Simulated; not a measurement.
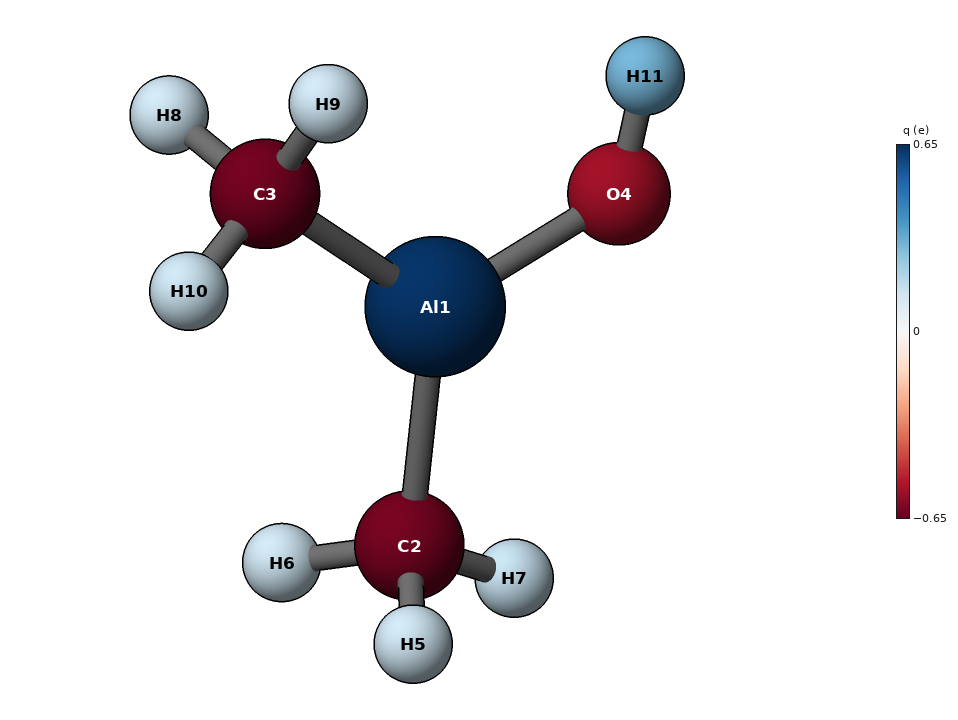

Atoms are coloured by their Mulliken charges. The geometry was computed by an optimisation with PBE0-D4/def2-TZVP. Method: RKS PBE0-D4/def2-TZVP.

Which atom carries the highest charge (most positive or least negative)?

Answer. Al1 (0.64 e).

And the lowest?

Answer. C3 (−0.63 e).

Give the Mulliken charges atom by atom.

| atom | value (e) |
| --- | --- |
| Al1 | 0.64 |
| C2 | −0.62 |
| C3 | −0.63 |
| O4 | −0.55 |
| H5 | 0.14 |
| H6 | 0.14 |
| H7 | 0.15 |
| H8 | 0.14 |
| H9 | 0.14 |
| H10 | 0.15 |
| H11 | 0.31 |

Mulliken values depend strongly on the basis set and can even reverse the polarity of a bond.

Timing: the PBE0-D4/def2-TZVP vibrational analysis behind this (11 atoms in its input) needed 52 s of wall time on 8 threads of Arm Neoverse V1. The host was shared with other jobs. The program was a development build.
